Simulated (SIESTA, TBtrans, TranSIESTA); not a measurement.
# Transport through 11 atomic layers of GaAs(001), As-terminated, between Au(100) leads (relaxed at zero bias, lead layers held), part 3 of 4

Aim: how much does the transmission of 11 atomic layers of GaAs(001), As-terminated, between Au(100) leads (relaxed at zero bias, lead layers held) hang on the level of theory, and what does each level cost? The current runs along the third cell vector; the first and last atoms are layers of the leads.

SIESTA 5.4.2, TranSIESTA 5.4.2 and TBtrans 5.4.2; PBE, numerical atomic orbitals (DZP), PseudoDojo norm-conserving files converted to PSML; other levels are named step by step (the session's first sound run).

So far, conductance (G₀): step 5 (transmission at zero bias) 0.0807. Also open channels of the lead: step 5 1.92.

**7. Transmission at zero bias, case periodic cell**

This step: PBE, numerical atomic orbitals (DZP), PseudoDojo norm-conserving files converted to PSML; Hamiltonian of the periodic cell between leads' self-energies (TBtrans 5.4.2).

TBT.fdf reads:

```
TS.Voltage 0 eV
TBT.HS DEV.TSHS
%block TBT.k
  12 0 0 0.0
  0 12 0 0.0
  0 0 1 0.0
%endblock TBT.k
%block TBT.Contour.line
  from -0.62 eV to 0.62 eV
  delta 0.04 eV
  method mid-rule
%endblock TBT.Contour.line
TBT.T.Bulk true
TBT.DOS.Gf true
TBT.T.Eig 0
TBT.Elecs.Eta 0.0001 eV
%include DEV.fdf
```

Command:

```
$ OMP_NUM_THREADS=1 mpirun -n 8 tbtrans TBT.fdf > periodic.tbt0.out
```

Log:

```text
[set-up: chosen lines alone; mixer, timer, moment and ruler lines and repeats of a warning are left out throughout]
                           *  WELCOME TO TBtrans  *
reinit: Reading from file TBT.fdf
reinit: System Label: DEV
tbt: Number of transport k-points = 74
tbt: Electronic temperature (reference)             =  300.0000 K
tbt: No applied bias
tbt:           >> Electrodes <<
tbt: >> Left
tbt:   Chemical shift                               =    0.000000 eV
tbt:   Electronic temperature                       =  300.000000 K
[...]
tbt:   Electronic temperature                       =  300.000000 K
tbt:   Electrode self-energy imaginary Eta          =  0.1000E-03 eV
ts:              >> TBtrans contour <<
 Left principal cell is perfect!
 Right principal cell is perfect!
Region (21): [A]-device
  [ 9 -- 29 ]
  [ 1 -- 8 ]
  [ 9 -- 14 ]
  [ 30 -- 37 ]
  [ 23 -- 29 ]
Region (4): [TRI] device region
tbt: [memory] sum of electrode and sparse: 12.457 MB
tbt: Estimated file size of DEV.TBT.nc: 6.091 MB
[...]
Currents (ensure entire Fermi function window):
Left -> Right, V [V] / I [A]:  0.00000     V /  0.00000     A
Left -> Right, V [V] / P [W]:  0.00000     V /  0.00000     W
```

It took 1.8 min on 8 MPI ranks of Arm Neoverse V2, shared host; peak memory 0.44 GiB.

One spin. Table of transmission by energy, zero at the Fermi level:

```csv
energy (eV),transmission
-0.600,0.0377
-0.480,0.0427
-0.320,0.0576
-0.200,0.0732
-0.080,0.0774
-0.040,0.0915
0.000,0.0751
0.080,0.0812
0.200,0.0934
0.320,0.111
0.440,0.143
0.480,0.116
0.600,0.119
```

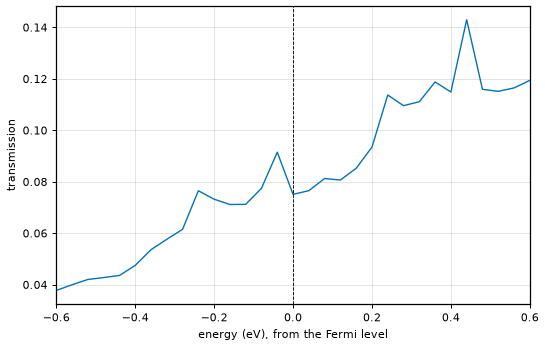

Transmission against energy.

The conductance is 0.0797 G0, 1.2 % under that of the case PBE, DZP. Per area that is a resistance of 0.0282 Ω µm².

**8. The junction at zero bias, case basis SZP, periodic cell**

This step: PBE, numerical atomic orbitals (SZP), PseudoDojo norm-conserving files converted to PSML; periodic run of the junction (SIESTA 5.4.2).

Changed here: basis SZP, periodic cell. A smaller basis is cheaper as a rule and a larger one more complete; the conductance shows what that is worth. The electrode was run again at this level first.

DEV.fdf reads:

```
SystemLabel DEV
NumberOfAtoms 37
NumberOfSpecies 3
%block ChemicalSpeciesLabel
  1 79 Au
  2 33 As
  3 31 Ga
%endblock ChemicalSpeciesLabel
LatticeConstant 1.0 Ang
%block LatticeVectors
  4.170000 0.000000 0.000000
  0.000000 4.170000 0.000000
  0.000000 0.000000 42.269682
%endblock LatticeVectors
AtomicCoordinatesFormat Ang
%block AtomicCoordinatesAndAtomicSpecies
  0.000000 0.000000 1.042500 1
  2.085000 2.085000 1.042500 1
  2.085000 0.000000 3.127500 1
  0.000000 2.085000 3.127500 1
  0.000000 0.000000 5.212500 1
  2.085000 2.085000 5.212500 1
  2.085000 0.000000 7.297500 1
  0.000000 2.085000 7.297500 1
  -0.000000 0.000000 9.322296 1
  2.085000 2.085000 9.304082 1
  2.085000 -0.000000 11.221035 1
  -0.000000 2.085000 11.519922 1
  -0.000000 -0.000000 13.113663 2
  2.085000 -0.000000 14.542630 3
  2.085000 2.085000 15.921531 2
  0.000000 2.085000 17.316483 3
  -0.000000 0.000000 18.701368 2
  2.085000 0.000000 20.092372 3
  2.085000 2.085000 21.483587 2
  0.000000 2.085000 22.868676 3
  -0.000000 -0.000000 24.263116 2
  2.085000 -0.000000 25.640522 3
  2.085000 2.085000 27.071233 2
  2.085000 0.000000 28.964479 1
  0.000000 2.085000 28.667036 1
  -0.000000 -0.000000 30.891101 1
  2.085000 2.085000 30.873408 1
  2.085000 -0.000000 32.922277 1
  0.000000 2.085000 32.927104 1
  0.000000 0.000000 34.972182 1
  2.085000 2.085000 34.972182 1
  2.085000 0.000000 37.057182 1
  0.000000 2.085000 37.057182 1
  0.000000 0.000000 39.142182 1
  2.085000 2.085000 39.142182 1
  2.085000 0.000000 41.227182 1
  0.000000 2.085000 41.227182 1
%endblock AtomicCoordinatesAndAtomicSpecies
XC.Functional GGA
XC.Authors PBE
PAO.BasisSize SZP
PAO.EnergyShift 0.01 Ry
PAO.SplitNorm 0.15
Mesh.Cutoff 300 Ry
ElectronicTemperature 300 K
Spin non-polarized
MaxSCFIterations 200
SCF.MustConverge true
SCF.DM.Tolerance 0.0001
SCF.H.Tolerance 0.001 eV
SCF.Mixer.Method Pulay
SCF.Mixer.Weight 0.05
SCF.Mixer.History 10
WriteMullikenPop 1
%block kgrid.MonkhorstPack
  6 0 0 0.0
  0 6 0 0.0
  0 0 2 0.0
%endblock kgrid.MonkhorstPack
%block TS.Elecs
  Left
  Right
%endblock TS.Elecs
%block TS.Elec.Left
  HS ELEC.TSHS
  DM-init bulk
  chemical-potential Left
  semi-inf-direction -A3
  electrode-position 1
  bulk true
  Eta 0.0001 eV
  Out-of-core true
  tbt.Out-of-core false
%endblock TS.Elec.Left
%block TS.Elec.Right
  HS ELEC.TSHS
  DM-init bulk
  chemical-potential Right
  semi-inf-direction +A3
  electrode-position end -1
  bulk true
  Eta 0.0001 eV
  Out-of-core true
  tbt.Out-of-core false
%endblock TS.Elec.Right
%block TS.ChemPots
  Left
  Right
%endblock TS.ChemPots
%block TS.ChemPot.Left
  mu V/2
  contour.eq
    begin
      C-Left
      T-Left
    end
%endblock TS.ChemPot.Left
%block TS.Contour.C-Left
  part circle
  from -130.0 eV + V/2 to -10 kT + V/2
  points 40
  method g-legendre
%endblock TS.Contour.C-Left
%block TS.Contour.T-Left
  part tail
  from prev to inf
  points 10
  method g-fermi
%endblock TS.Contour.T-Left
%block TS.ChemPot.Right
  mu -V/2
  contour.eq
    begin
      C-Right
      T-Right
    end
%endblock TS.ChemPot.Right
%block TS.Contour.C-Right
  part circle
  from -130.0 eV - V/2 to -10 kT - V/2
  points 40
  method g-legendre
%endblock TS.Contour.C-Right
%block TS.Contour.T-Right
  part tail
  from prev to inf
  points 10
  method g-fermi
%endblock TS.Contour.T-Right
TS.Elecs.Neglect.Principal true
TS.Contours.Eq.Pole 2.5 eV
%block TS.Contours.nEq
  neq
%endblock TS.Contours.nEq
%block TS.Contour.nEq.neq
  part line
  from -|V|/2 - 5 kT to |V|/2 + 5 kT
  delta 0.02 eV
  method mid-rule
%endblock TS.Contour.nEq.neq
Diag.ParallelOverK true
SaveElectrostaticPotential true
DM.UseSaveDM true
SolutionMethod diagon
TS.HS.Save true
```

Command:

```
$ OMP_NUM_THREADS=1 mpirun -n 8 siesta DEV.fdf > szp.scf0.out
```

Log:

```text
[...]
initatomlists: Number of atoms, orbitals, and projectors:     37   492   848
siesta: k-grid: Number of k-points = 46
Attempting to read DM from file... Failed...
InitMesh: MESH = 48 x 48 x 450 = 1036800
[...]
iscf     Eharris(eV)        E_KS(eV)     FreeEng(eV)     dDmax    Ef(eV) dHmax(eV)
[...]
scf:   26  -132515.832559  -132515.832562  -132515.860821  0.000034 -2.299262  0.001521
   scf:   27  -132515.832562  -132515.832562  -132515.860821  0.000012 -2.299291  0.001425
   scf:   28  -132515.832560  -132515.832561  -132515.860822  0.000041 -2.299359  0.001125
   scf:   29  -132515.832560  -132515.832561  -132515.860822  0.000026 -2.299390  0.000771
[...]
SCF Convergence by DM+H criterion
max |DM_out - DM_in|         :     0.0000262873
max |H_out - H_in|      (eV) :     0.0007708643
SCF cycle converged after 29 iterations
siesta:         Total = -132515.832561
siesta:         Fermi =      -2.299390
Job completed
```

Elapsed: 1.7 min, on 8 MPI ranks; peak memory 2.1 GiB.

Counted from each run's Fermi level, the end layer's on-site energies lie 0.024 eV from those of the bulk electrode, a small step on average. The largest force on an atom between the electrode layers is 0.57 eV/Å.

**9. T(E) at 0 V, case basis SZP, periodic cell**

This step: PBE, numerical atomic orbitals (SZP), PseudoDojo norm-conserving files converted to PSML; Hamiltonian of the periodic cell between leads' self-energies (TBtrans 5.4.2).

TBT.fdf is that of step 7.

Command:

```
$ OMP_NUM_THREADS=1 mpirun -n 8 tbtrans TBT.fdf > szp.tbt0.out
```

Log:

```text
[set-up: chosen lines alone; mixer, timer, moment and ruler lines and repeats of a warning are left out throughout]
                           *  WELCOME TO TBtrans  *
reinit: Reading from file TBT.fdf
reinit: System Label: DEV
tbt: Number of transport k-points = 74
tbt: Electronic temperature (reference)             =  300.0000 K
tbt: No applied bias
tbt:           >> Electrodes <<
tbt: >> Left
tbt:   Chemical shift                               =    0.000000 eV
tbt:   Electronic temperature                       =  300.000000 K
[...]
tbt:   Electronic temperature                       =  300.000000 K
tbt:   Electrode self-energy imaginary Eta          =  0.1000E-03 eV
ts:              >> TBtrans contour <<
 Left principal cell is perfect!
 Right principal cell is perfect!
Region (21): [A]-device
  [ 9 -- 29 ]
  [ 1 -- 8 ]
  [ 9 -- 14 ]
  [ 30 -- 37 ]
  [ 23 -- 29 ]
Region (4): [TRI] device region
tbt: [memory] sum of electrode and sparse: 7.878 MB
tbt: Estimated file size of DEV.TBT.nc: 4.340 MB
[...]
Currents (ensure entire Fermi function window):
Left -> Right, V [V] / I [A]:  0.00000     V /  0.00000     A
Left -> Right, V [V] / P [W]:  0.00000     V /  0.00000     W
```

Run time: 37 s. Hardware: 8 MPI ranks; peak memory 0.37 GiB.

One spin. The transmission by energy, zero at the Fermi level:

```csv
energy (eV),transmission
-0.600,0.0381
-0.520,0.0410
-0.440,0.0430
-0.400,0.0489
-0.320,0.0525
-0.240,0.0720
-0.160,0.0626
-0.120,0.0638
-0.080,0.0750
-0.040,0.0733
0.000,0.0591
0.040,0.0854
0.120,0.0641
0.160,0.0670
0.240,0.0850
0.320,0.0921
0.400,0.102
0.440,0.119
0.520,0.108
0.600,0.110
```

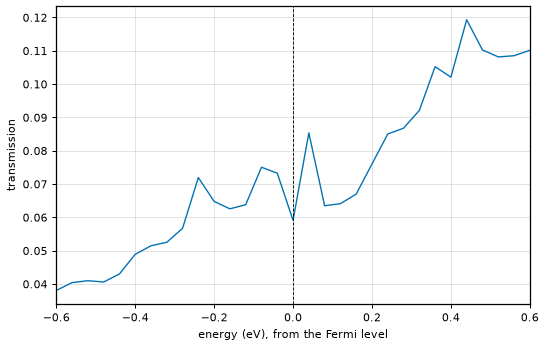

Transmission, plotted against energy.

The conductance is 0.0696 G0, 14 % under that of the case PBE, DZP. That is a thermal mean; T at the Fermi level itself gives 0.0591 G0, and T(E) is not smooth near it. Per area that is a resistance of 0.0322 Ω µm².

**10. Self-consistent junction, 0 V, case functional LDA, periodic cell**

This step: LDA, numerical atomic orbitals (DZP), PseudoDojo norm-conserving files converted to PSML; periodic run of the junction (SIESTA 5.4.2).

Changed here: functional LDA, periodic cell. The functional moves the levels of the channel against the Fermi level. The electrode was run again at this level first.

Edit DEV.fdf of step 8 so:

```diff
@@ -54,5 +54,5 @@
 %endblock AtomicCoordinatesAndAtomicSpecies
-XC.Functional GGA
-XC.Authors PBE
-PAO.BasisSize SZP
+XC.Functional LDA
+XC.Authors PW92
+PAO.BasisSize DZP
 PAO.EnergyShift 0.01 Ry
```

Command:

```
$ OMP_NUM_THREADS=1 mpirun -n 8 siesta DEV.fdf > lda.scf0.out
```

Log:

```text
[...]
initatomlists: Number of atoms, orbitals, and projectors:     37   692   848
siesta: k-grid: Number of k-points = 46
Attempting to read DM from file... Failed...
InitMesh: MESH = 48 x 48 x 450 = 1036800
[...]
iscf     Eharris(eV)        E_KS(eV)     FreeEng(eV)     dDmax    Ef(eV) dHmax(eV)
[...]
scf:   26  -132040.768313  -132040.768312  -132040.796788  0.000035 -2.679829  0.003240
   scf:   27  -132040.768313  -132040.768313  -132040.796788  0.000046 -2.679921  0.001833
   scf:   28  -132040.768313  -132040.768313  -132040.796788  0.000029 -2.679955  0.001362
   scf:   29  -132040.768313  -132040.768313  -132040.796789  0.000023 -2.679956  0.000912
[...]
SCF Convergence by DM+H criterion
max |DM_out - DM_in|         :     0.0000229672
max |H_out - H_in|      (eV) :     0.0009116968
SCF cycle converged after 29 iterations
siesta:         Total = -132040.768313
siesta:         Fermi =      -2.679956
Job completed
```

It took 4.1 min on 8 MPI ranks; peak memory 2.5 GiB.

Counted from each run's Fermi level, the end layer's on-site energies lie 0.021 eV from those of the bulk electrode, a small step on average. The largest force on an atom between the electrode layers is 0.39 eV/Å.

**11. Transmission at zero bias, case functional LDA, periodic cell**

This step: LDA, numerical atomic orbitals (DZP), PseudoDojo norm-conserving files converted to PSML; Hamiltonian of the periodic cell between leads' self-energies (TBtrans 5.4.2).

TBT.fdf is that of step 9.

Command:

```
$ OMP_NUM_THREADS=1 mpirun -n 8 tbtrans TBT.fdf > lda.tbt0.out
```

Log:

```text
[set-up: chosen lines alone; mixer, timer, moment and ruler lines and repeats of a warning are left out throughout]
                           *  WELCOME TO TBtrans  *
reinit: Reading from file TBT.fdf
reinit: System Label: DEV
tbt: Number of transport k-points = 74
tbt: Electronic temperature (reference)             =  300.0000 K
tbt: No applied bias
tbt:           >> Electrodes <<
tbt: >> Left
tbt:   Chemical shift                               =    0.000000 eV
tbt:   Electronic temperature                       =  300.000000 K
[...]
tbt:   Chemical shift                               =    0.000000 eV
tbt:   Electronic temperature                       =  300.000000 K
tbt:   Electrode self-energy imaginary Eta          =  0.1000E-03 eV
ts:              >> TBtrans contour <<
 Left principal cell is perfect!
 Right principal cell is perfect!
Region (21): [A]-device
  [ 9 -- 29 ]
  [ 1 -- 8 ]
  [ 9 -- 14 ]
  [ 30 -- 37 ]
Region (5): [TRI] device region
tbt: [memory] sum of electrode and sparse: 12.382 MB
tbt: Estimated file size of DEV.TBT.nc: 6.091 MB
[...]
Currents (ensure entire Fermi function window):
Left -> Right, V [V] / I [A]:  0.00000     V /  0.00000     A
Left -> Right, V [V] / P [W]:  0.00000     V /  0.00000     W
```

Wall time 1.8 min (8 MPI ranks); peak memory 0.44 GiB.

One spin. Transmission against energy, zero at the Fermi level:

```csv
energy (eV),transmission
-0.600,0.0459
-0.520,0.0487
-0.440,0.0523
-0.400,0.0552
-0.320,0.0692
-0.240,0.0766
-0.160,0.0850
-0.120,0.0868
-0.040,0.104
0.000,0.110
0.040,0.0975
0.080,0.129
0.120,0.112
0.160,0.116
0.240,0.177
0.320,0.129
0.360,0.170
0.400,0.128
0.440,0.130
0.520,0.130
0.600,0.139
```

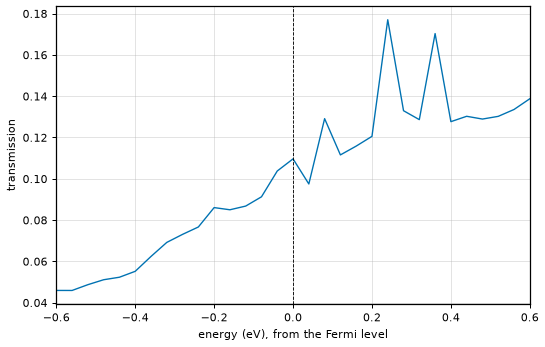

Transmission, plotted against energy.

The conductance is 0.105 G0, 30 % over that of the case PBE, DZP. Per area that is a resistance of 0.0214 Ω µm², or 20.2 fΩ m² once the contact resistance of the lead's 1.908 channels (thermal mean) is taken off.

**12. Self-consistent junction, 0 V**

This step: PBE, numerical atomic orbitals (DZP), PseudoDojo norm-conserving files converted to PSML; periodic run of the junction (SIESTA 5.4.2).

 The transverse mesh named in this case acts in the transmission step alone.

Edit DEV.fdf of step 10 so:

```diff
@@ -54,4 +54,4 @@
 %endblock AtomicCoordinatesAndAtomicSpecies
-XC.Functional LDA
-XC.Authors PW92
+XC.Functional GGA
+XC.Authors PBE
 PAO.BasisSize DZP
```

Command:

```
$ OMP_NUM_THREADS=1 mpirun -n 8 siesta DEV.fdf > dense.scf0.out
```

Log:

```text
[...]
initatomlists: Number of atoms, orbitals, and projectors:     37   692   848
siesta: k-grid: Number of k-points = 46
Attempting to read DM from file... Failed...
InitMesh: MESH = 48 x 48 x 450 = 1036800
[...]
iscf     Eharris(eV)        E_KS(eV)     FreeEng(eV)     dDmax    Ef(eV) dHmax(eV)
[...]
scf:   27  -132530.058857  -132530.058857  -132530.087051  0.000052 -2.303484  0.004039
   scf:   28  -132530.058856  -132530.058857  -132530.087053  0.000206 -2.303659  0.002218
   scf:   29  -132530.058856  -132530.058856  -132530.087053  0.000060 -2.303702  0.001183
   scf:   30  -132530.058856  -132530.058856  -132530.087053  0.000037 -2.303720  0.000757
[...]
SCF Convergence by DM+H criterion
max |DM_out - DM_in|         :     0.0000365699
max |H_out - H_in|      (eV) :     0.0007568015
SCF cycle converged after 30 iterations
siesta:         Total = -132530.058856
siesta:         Fermi =      -2.303720
Job completed
```

Run time: 4.3 min. Hardware: 8 MPI ranks; peak memory 2.5 GiB.

Counted from each run's Fermi level, the end layer's on-site energies lie 0.021 eV from those of the bulk electrode, a small step on average.

(Part 3 of 4 ends here.)

[Logs are printed without paths, hosts, clocks, repeated set-up lines and the standing remarks that a program may print on its own settings, such as how far it seeks lower states.]

[Hosts, paths, dates, database ids (printed as entryN), source tags and the programs' standing remarks are cut or masked in the printed files.]

[The hand estimate by Mott's formula is printed only where it lies within 25 % of the full integral.]
